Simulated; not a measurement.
```yaml
crystal:
  lattice:
    - [3.59619, 0.00258, 0.80588]
    - [-0.00287, 3.72338, -0.00061]
    - [-2.12345, -0.00055, 6.56571]
  atoms:
    - { symbol: Hg, position: [0.86060, 0.00000, 0.88440] }
    - { symbol: H, position: [0.50383, 0.50021, 0.18773] }
    - { symbol: H, position: [0.89962, 0.50001, 0.48273] }
    - { symbol: H, position: [0.90492, 0.99998, 0.17608] }
    - { symbol: H, position: [0.35981, 0.00001, 0.86228] }
    - { symbol: H, position: [0.31445, 0.49982, 0.13118] }
    - { symbol: H, position: [0.85857, 0.50000, 0.86785] }
    - { symbol: Pb, position: [0.15502, 0.00001, 0.44451] }
```

Space group Pm (the run itself found P1); a cell that goes back to a database of computed crystals (as listed there, or changed since), not necessarily the ambient phase; started from the AlNi6Ge-123 prototype, which need not be the ambient phase; changed on purpose from its base cell (shaken).

These are results of DFT, PBEsol, plane waves, PAW, not measurements.

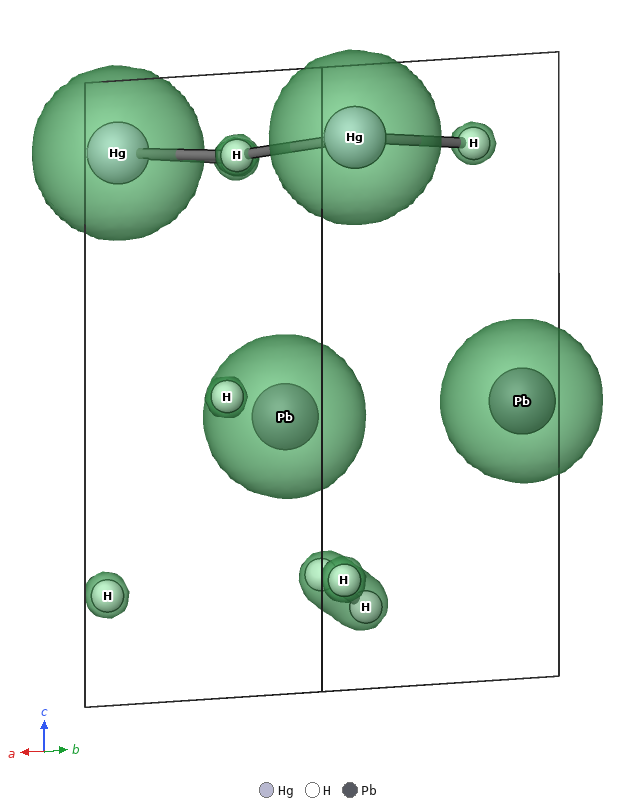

HgH₆Pb. Isosurface of the valence electron density at 1 e/Å³ (green), seen along [110]. Sticks mark near contacts.

In a PAW calculation such maps are meaningful between the atoms, not at the nuclei.

> What does this surface tell about the bonding?

At this value the density breaks into separate islands; it holds about 60 % of the electrons treated as valence (semicore included). It bridges the sampled H–H (0.77 Å) contacts, where the density stays above the isovalue. It is pinched off along the sampled Hg–H (1.84 Å), Pb–H (1.99 Å) and Hg–H (2.00 Å) contacts. On the grid the lowest density along these lines, outside the cores, is 1.7 e/Å³ (H–H, 0.77 Å), 0.61 e/Å³ (Hg–H, 1.84 Å), 0.47 e/Å³ (Pb–H, 1.99 Å) and 0.42 e/Å³ (Hg–H, 2.00 Å).

Cost: the PBEsol relaxation behind this (8 atoms in its input) took 9.7 min (wall time) on 4 threads of Intel Xeon at 2.5 GHz (Skylake/Cascade Lake), with a peak memory of 0.58 GiB. The command was `dft run input.yaml --threads 4 --pin off --max-ram 4608MiB --backend cpu --events-out ev --progress --plain --runs-dir out`. The host was shared, and the program was a development build.
